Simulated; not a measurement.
SiNH4: several calculations on one system

**1. Relaxation**

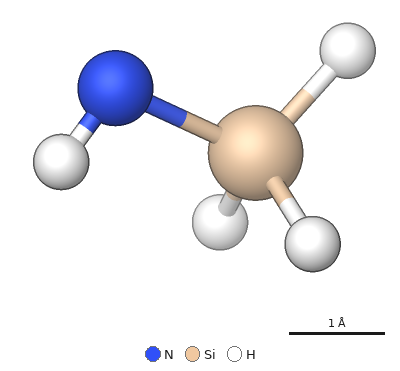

SiNH4 (multiplicity 2) (coarse preliminary run), before the relaxation. The picture is a ball-and-stick view, seen at a tilt.

Method: UKS PBE-D4/def2-SVP.

Input file:
```yaml
crystal:
  periodic: [false, false, false]
  atoms:
    - {symbol: N, position_ang: [0.601100, -0.880100, 0.943900]}
    - {symbol: Si, position_ang: [-0.223300, 0.347800, -0.100700]}
    - {symbol: H, position_ang: [0.881700, -1.573200, 0.307900]}
    - {symbol: H, position_ang: [-1.239000, -0.299700, -0.856600]}
    - {symbol: H, position_ang: [0.786900, 0.874300, -1.071100]}
    - {symbol: H, position_ang: [-0.765400, 1.466900, 0.730500]}
basis:
  gaussian: {orbitals: def2-SVP}
magnetization: {spin_polarized: true, initial_magnetization: 1}
hamiltonian: {xc: pbe, dispersion: d4}
relax: {f_tol: 0.03, max_steps: 250}
```

Predict the outcome.

The atom that moves furthest after the best rigid fit is H3 (0.11 Å). By element the largest moves are H 0.11 Å, N 0.04 Å, Si 0.02 Å. Some distances before and after: Si2–H4 1.422 → 1.513 Å, N1–H3 0.982 → 1.042 Å, N1–Si2 1.811 → 1.774 Å, Si2–H5 1.496 → 1.514 Å. Among the angles between lasting bonds that change: Si2–N1–H3 103.6° → 109.5°, N1–Si2–H4 108.8° → 112.2°, H4–Si2–H6 112.2° → 109.2°. The optimiser took 13 steps. The run took about 20 core-seconds on a shared host.

Final geometry:

```xyz
6

N     0.6120   -0.8436    0.9387
Si   -0.2035    0.3418   -0.0992
H     0.9227   -1.6547    0.3639
H    -1.3228   -0.2796   -0.9061
H     0.7927    0.9191   -1.0828
H    -0.7590    1.4531    0.7394
```

The end point in the same view:

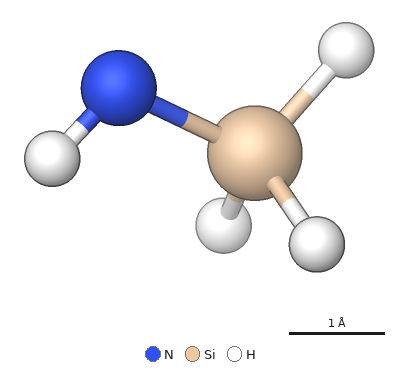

**2. Relaxation**

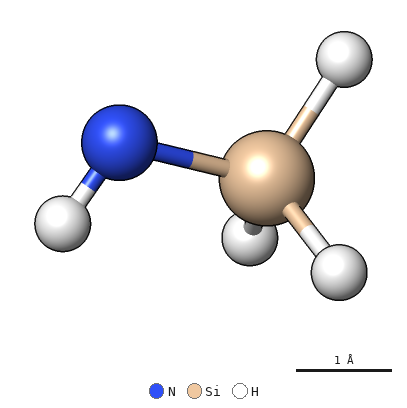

Starting structure of SiNH4 (multiplicity 2). A ball-and-stick model, seen from a free direction.

Theory: UKS PBE0-D4/def2-TZVP.

Input
```yaml
crystal:
  periodic: [false, false, false]
  atoms:
    - {symbol: N, position_ang: [0.612595, -0.843401, 0.938558]}
    - {symbol: Si, position_ang: [-0.203634, 0.341768, -0.099126]}
    - {symbol: H, position_ang: [0.923179, -1.654468, 0.363690]}
    - {symbol: H, position_ang: [-1.323164, -0.280021, -0.905492]}
    - {symbol: H, position_ang: [0.791992, 0.919099, -1.083274]}
    - {symbol: H, position_ang: [-0.758967, 1.453023, 0.739544]}
basis:
  gaussian: {orbitals: def2-TZVP}
magnetization: {spin_polarized: true, initial_magnetization: 1}
hamiltonian: {xc: pbe0, dispersion: d4}
relax: {f_tol: 0.005, max_steps: 200}
```

> What does the optimiser find from here?

Over 4 accepted moves (5 points after the start) the energy falls by 2.50 kJ/mol. Largest force component: 0.68 eV/Å at the start, 0.0033 eV/Å at the end. The line search rejected the trial step at point 4 of the run, counted from 0. N1 moves most after the best rigid fit: 0.036 Å. By element the largest moves are N 0.036 Å, H 0.024 Å, Si 0.012 Å. Near-neighbour distances that change, for instance: Si2–H4 1.513 → 1.491 Å, N1–Si2 1.774 → 1.753 Å, N1–H3 1.042 → 1.023 Å, Si2–H6 1.499 → 1.481 Å. Bond angles that change, for instance: Si2–N1–H3 109.5° → 111.9°. The run took of the order of 19 core-seconds on a shared host.

Step by step:

```json
{"step": "0", "E − E(0), kJ/mol": "0.00", "largest force component, eV/Å": "0.6786", "note": ""}
{"step": "1", "E − E(0), kJ/mol": "-2.14", "largest force component, eV/Å": "0.3111", "note": ""}
{"step": "2", "E − E(0), kJ/mol": "-2.43", "largest force component, eV/Å": "0.0840", "note": ""}
{"step": "3", "E − E(0), kJ/mol": "-2.49", "largest force component, eV/Å": "0.0204", "note": ""}
{"step": "4", "E − E(0), kJ/mol": "-2.48", "largest force component, eV/Å": "0.0407", "note": "rejected"}
{"step": "5", "E − E(0), kJ/mol": "-2.50", "largest force component, eV/Å": "0.0033", "note": ""}
```

The structure at the end:

```xyz
6

N     0.5922   -0.8352    0.9095
Si   -0.2037    0.3476   -0.1100
H     0.9228   -1.6406    0.3727
H    -1.3106   -0.2823   -0.8855
H     0.7895    0.9118   -1.0689
H    -0.7481    1.4348    0.7362
```

**3. A change**

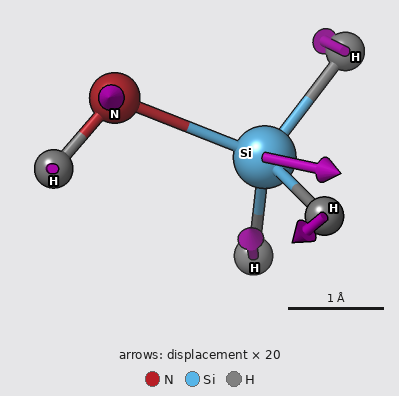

SiNH4 (multiplicity 2). The purple arrows show how the atoms are displaced, magnified 20 times. The picture is a ball-and-stick view, seen at a tilt.

All numbers below come from an electronic-structure code, UKS r2SCAN-D4/def2-TZVPP.

What was done to the structure, and with what result?

All atoms are moved at random (σ = 0.04 Å) from the PBE0-D4/def2-TZVP minimum. It costs 0.070 eV. The largest force is 1.8 eV/Å, on the Si atom. The forces point partly back along the displacements (cosine −0.59). At other levels of theory the same distortion costs 0.081 eV (UKS PBE-D4/def2-TZVPP), 0.069 eV (UKS PBE0-D4/def2-TZVPP), 0.056 eV (UKS wB97M-V/def2-TZVPP), 0.052 eV (UHF-CCSD(T), frozen core/def2-TZVPP). Near-neighbour distances before and after: H–Si 1.488 → 1.434 to 1.486 Å, N–Si 1.753 → 1.795 Å, H–N 1.023 → 1.007 Å. Among the angles between lasting bonds that change: H–Si–H 109.5° → 114.8°, N–Si–H 110.8° → 108.6°.

**4. Distortion**

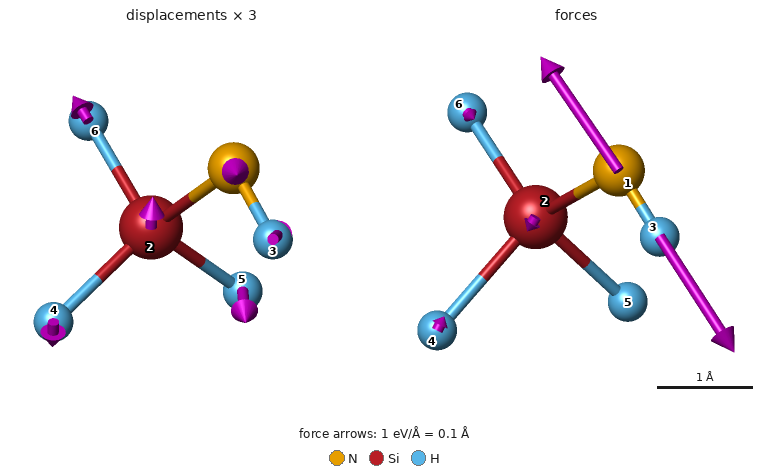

Left: SiNH4 (multiplicity 2), with purple arrows for the displacements applied to it. Right: the displaced structure with the computed forces. Style: ball-and-stick. Shown from a free direction.

The calculation used UHF-CCSD(T), frozen core/def2-TZVPP.

> Where do the forces point?

All atoms are moved at random (σ = 0.12 Å) from the PBE0-D4/def2-TZVP minimum. The energy rises by 1.558 eV. The largest forces, 15 eV/Å, act on N1 and H3. The forces have little in common with the displacements (cosine −0.29). At other levels of theory the same distortion costs 1.508 eV (UKS PBE-D4/def2-TZVPP), 1.521 eV (UKS r2SCAN-D4/def2-TZVPP), 1.526 eV (UKS PBE0-D4/def2-TZVPP), 1.555 eV (UKS wB97M-V/def2-TZVPP). Near-neighbour distances before and after: N1–H3 1.023 → 0.836 Å, Si2–H4 1.491 → 1.607 Å, Si2–H6 1.481 → 1.547 Å, Si2–H5 1.491 → 1.536 Å. Bond angles that change, for instance: H4–Si2–H5 108.6° → 94.0°, Si2–N1–H3 111.9° → 100.8°.

**5. Distortion**

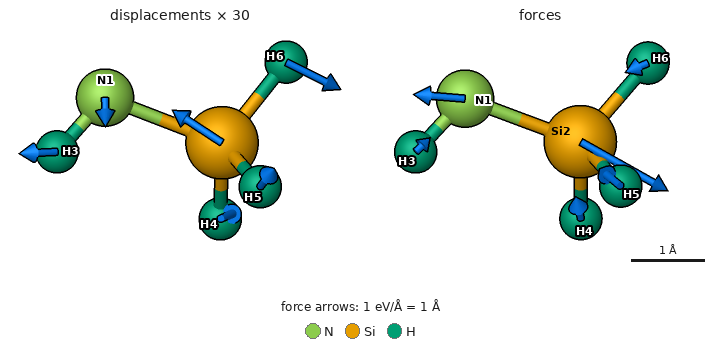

Left: SiNH$_{4}$ (multiplicity 2), with blue arrows for the displacements applied to it. Right: the displaced structure with the computed forces. Style: ball-and-stick. Shown at a tilt.

Theory: UKS wB97M-V/def2-TZVPP.

Question: How do the forces relate to the distortion?

Answer: All atoms are moved at random (σ = 0.02 Å) from the PBE0-D4/def2-TZVP minimum. The energy rises by 0.039 eV. The largest force is 1.4 eV/Å, on Si2. At other levels of theory the same distortion costs 0.016 eV (UKS PBE-D4/def2-TZVPP), 0.026 eV (UKS r2SCAN-D4/def2-TZVPP), 0.028 eV (UKS PBE0-D4/def2-TZVPP), 0.045 eV (UHF-CCSD(T), frozen core/def2-TZVPP). Near-neighbour distances before and after: Si2–H5 1.491 → 1.524 Å, N1–Si2 1.753 → 1.722 Å, Si2–H4 1.491 → 1.510 Å, Si2–H6 1.481 → 1.490 Å. Bond angles that change, for instance: N1–Si2–H6 109.3° → 112.1°. The forces point mostly back against the displacements (cosine −0.64).
